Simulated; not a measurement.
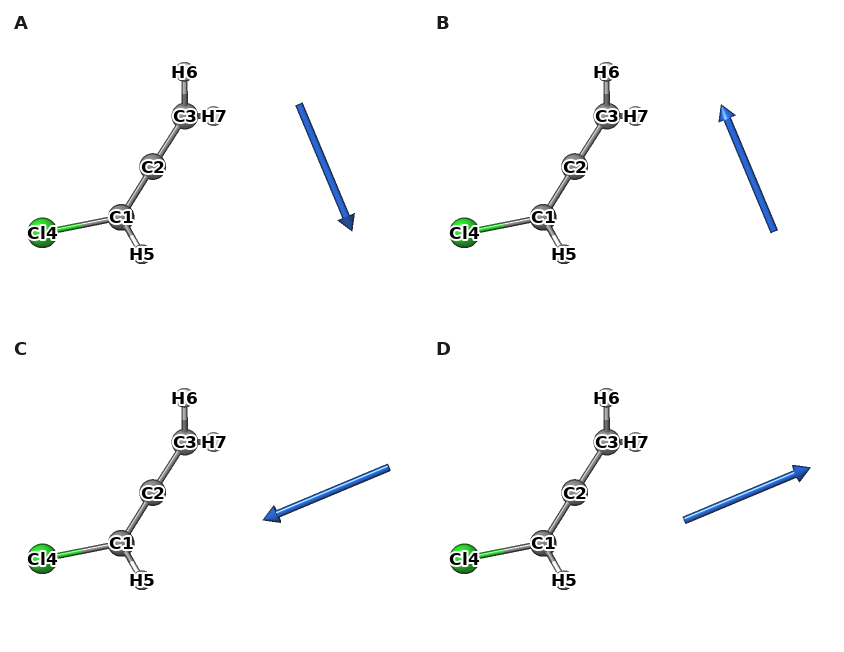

The same molecule four times, each with an arrow. The geometry was computed by an optimisation with PBE-D4/def2-SVP. No frequency run is at hand to confirm it as a minimum. Properties computed with RKS PBE-D4/def2-SVP.

> Which arrow points along the dipole moment, from the negative to the positive end?

D. The dipole moment is 1.46 D; it points from the side of Cl4 to the side of H6, H7 (the outermost atoms at the two ends).

The run behind this (7 atoms in its input) took 12 s of wall time on 2 threads of Arm Neoverse V1. The host was shared with other jobs. The program was a development build.
